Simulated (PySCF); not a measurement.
Input

```
{"job": {"kind": "nmr", "xc": "revPBE", "basis": "pcSseg-1", "pop": false}, "charge": 0, "multiplicity": 1}
C      1.864383    -0.037781     0.195945
C      0.983208     0.272286     1.238864
C      0.399961     1.548168     1.441869
Si    -0.147691     0.623100    -0.428212
C     -1.850027    -0.073352    -0.464680
C     -0.852919    -0.915002    -1.354268
C     -0.423726    -2.159919    -0.816263
N      0.004585    -3.104807    -0.286436
H      2.499166     0.736483    -0.245139
H      2.102734    -1.082273    -0.011231
H      0.504606    -0.585682     1.735382
H     -0.371139     1.658048     2.205651
H      0.960326     2.447158     1.168348
H      0.280588     1.759616    -1.269054
H     -2.612650     0.455536    -1.050308
H     -2.304643    -0.613581     0.375115
H     -1.036762    -0.927998    -2.435584
```

Launched as:

```sh
OMP_NUM_THREADS=1 python ens_run.py task.json out
```

Geometry: PBE0-D3(BJ)/def2-SVP.

These are results of revPBE/pcSseg-1, SCF density, gas phase, non-relativistic in PySCF 2.14.0, not measurements.

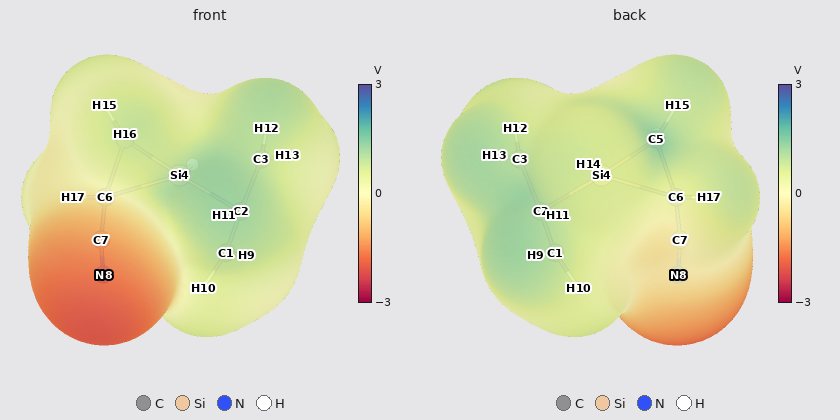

C$_{6}$H$_{9}$NSi. The electrostatic potential painted on the density surface at 0.002 e/bohr³, seen from the front and from behind; red is negative and blue positive.

Which sites attract a positive test charge, and which a negative one?

A positive charge is drawn to the negative regions and a negative charge to the positive ones. The most negative region (about −2.1 V) lies over N8, the most positive (about +1.3 V) over Si4, H9, H11 and H13. N8 is a likely acceptor of a hydrogen bond.

Timing: the revPBE/pcSseg-1 NMR shielding run behind this (17 atoms in its input) needed 51 s of wall time on one thread of Arm Neoverse V1, with a peak memory of 0.72 GiB. The host was shared with other jobs, which can slow a run.
